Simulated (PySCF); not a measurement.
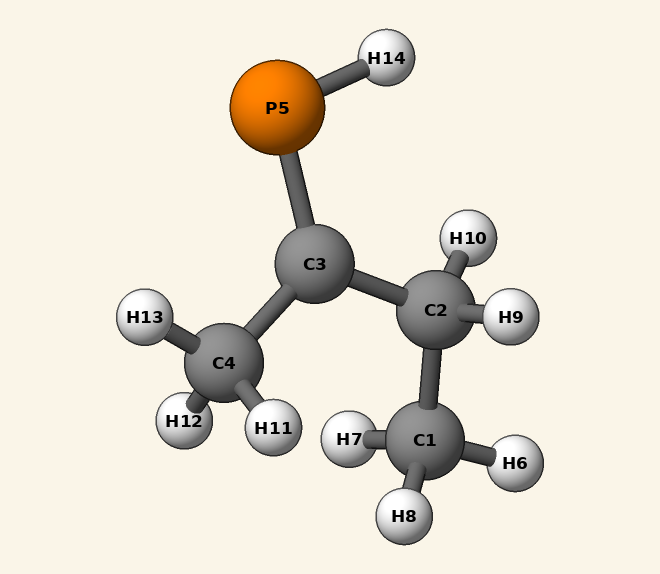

Geometry: a distorted geometry made from a computed GFN2-xTB structure, not a minimum. Level of theory: GIAO PBE0/pcSseg-1 NMR shielding, non-relativistic, gas phase (PySCF 2.14.0). Principal shieldings σ11 ≤ σ22 ≤ σ33, span Ω = σ33 − σ11, skew κ = 3(σiso − σ22)/Ω.

Give the shielding tensors of the P atoms.

```json
{"atom": "P5", "σ11": "−257.8", "σ22": "224.3", "σ33": "383.7", "σiso": "116.7", "Ω": "641.5", "κ": "−0.50"}
```

Shieldings and span in ppm.

The PBE0/pcSseg-1 NMR shielding run behind this (14 atoms in its input) took 33 s of wall time on one thread (processor not recorded).
